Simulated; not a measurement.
System: CoGe4Ru3.

```xyz
24
Lattice="6.8221 0.0000 0.0000 -3.4110 5.9081 0.0000 0.0000 0.0000 8.4625" Properties=species:S:1:pos:R:3 pbc="T T T"
Ge    0.0000    3.9387    0.0521
Ge    0.0000    0.0000    2.8729
Ge    3.4111    1.9693    5.6938
Ge    5.1540    2.2698    1.8815
Ge    1.7430    4.2392    4.7024
Ge    1.7431    0.3004    7.5232
Ge    2.2794    3.3287    1.8815
Ge   -1.1317    5.2980    4.7024
Ge    5.6904    1.3593    7.5232
Ge    2.7997    0.3096    1.8815
Ge   -0.6113    2.2790    4.7024
Ge    2.7997    4.2483    7.5232
Co    0.0000    3.9387    2.4819
Co    0.0000    0.0000    5.3028
Co    3.4111    1.9693    8.1236
Ru    1.6721    5.8690    1.0350
Ru    1.6721    1.9303    3.8558
Ru   -1.7390    3.8996    6.6766
Ru   -2.5077    4.4216    1.0350
Ru    4.3144    0.4829    3.8558
Ru    0.9033    2.4523    6.6766
Ru    0.8357    1.5255    1.0350
Ru    4.2467    3.4949    3.8558
Ru    0.8356    5.4643    6.6766
```

Space group R3; a structure generated by program, which may or may not match a known phase; spin-polarised.

Theory: DFT PBE, scalar-relativistic, plane waves, PAW.

**What can the converged valence pseudo-density, electron localisation function and spin density tell about the bonding?**

Co–Ge (2.43 Å): ρ is about 0.41 e/Å³ halfway; the ELF is about 0.40 at the midpoint.
Ge–Ru (2.53 Å): the density is about 0.46 e/Å³ at the midpoint; the ELF is about 0.40 at the midpoint.
The largest spin moments sit on Co: +0.7 μB (×3) in one cell of 24 atoms, with smaller moments on other sites: Ru (up to +0.13 μB): parallel main moments (a ferromagnetic arrangement) in this solution. The cell of the calculation (8 atoms) carries 1.1 μB of net spin moment.

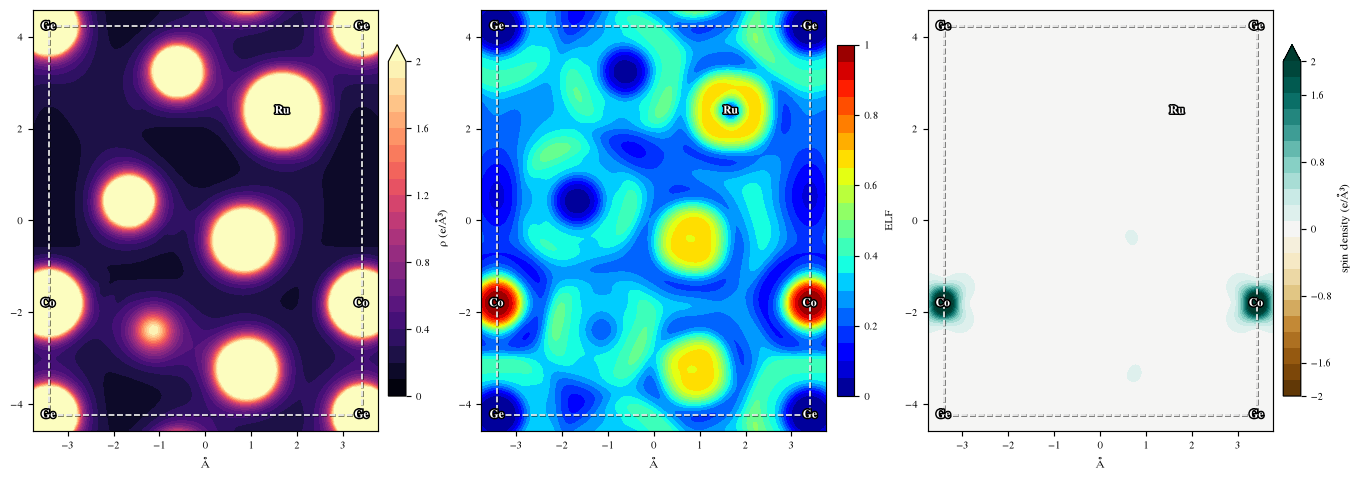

Computed valence pseudo-density, electron localisation function and spin density on the (010) plane of the conventional cell, in this order. Atoms just off the plane (Ge, 0.3 Å away and Ru, 0.4 Å away) can leave unmarked features too.

The density is the valence pseudo-density of a PAW calculation; it isn't the true density close to the nuclei.

The PBE cell relaxation behind this (8 atoms in its input) took 3.9 min (wall time) on 4 threads of Intel Xeon 6975P-C (Granite Rapids), with a peak memory of 3.1 GiB. Command: `dft run input.yaml --threads 4 --pin off --max-ram 8192MiB --backend cpu --events-out ev --progress --plain --runs-dir out`. The host was shared, so the time is rough. The program was a development build.
